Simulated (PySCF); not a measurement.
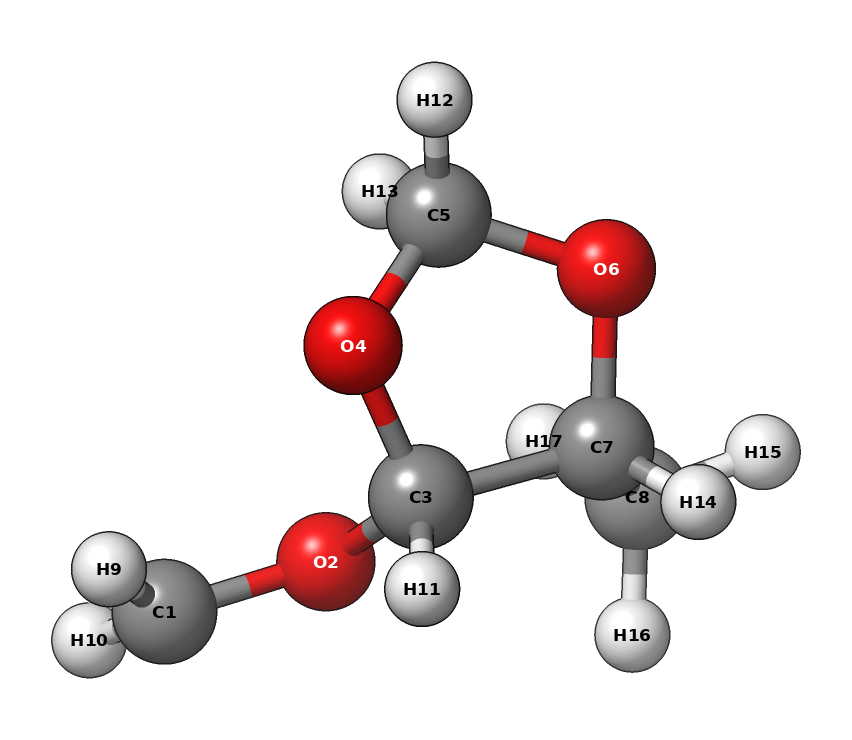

The species is neutral and a spin doublet. The computed structure is the end point of a GFN2-xTB optimisation. No frequency run is at hand to confirm it as a minimum. Level of theory: UKS B3LYP, pcH-1 on C H O, non-relativistic (PySCF 2.14.0). Fermi-contact and spin-dipolar terms alone, no spin-orbit part.

Question: Which nucleus has the largest dipolar (anisotropic) hyperfine coupling?

Answer: 13C at C1: principal values −77.3, −75.6, 152.9 MHz.

List the isotropic and dipolar parts for the nuclei with the largest dipolar parts, one of each equivalent set.

| atom | isotope | a_iso (MHz) | dipolar part (MHz) |
| --- | --- | --- | --- |
| C1 | 13C | 136.6 | −77.3, −75.6, 152.9 |
| O2 | 17O | −21.9 | −62.2, 29.8, 32.4 |
| H10 | 1H | −47.0 | −36.0, −1.4, 37.3 |
| H9 | 1H | −40.1 | −36.1, −1.0, 37.1 |
| H11 | 1H | 10.0 | −4.5, −3.6, 8.1 |
| H17 | 1H | 0.2 | −1.9, −1.8, 3.7 |
| H16 | 1H | 0.2 | −1.7, −1.5, 3.2 |
| H13 | 1H | 0.0 | −1.6, −1.5, 3.2 |

Cost: the PySCF run behind this (17 atoms in its input) took 62 s of wall time on one thread of Arm Neoverse V2, with a peak memory of 0.96 GiB. The host was shared with other jobs, which can slow a run.
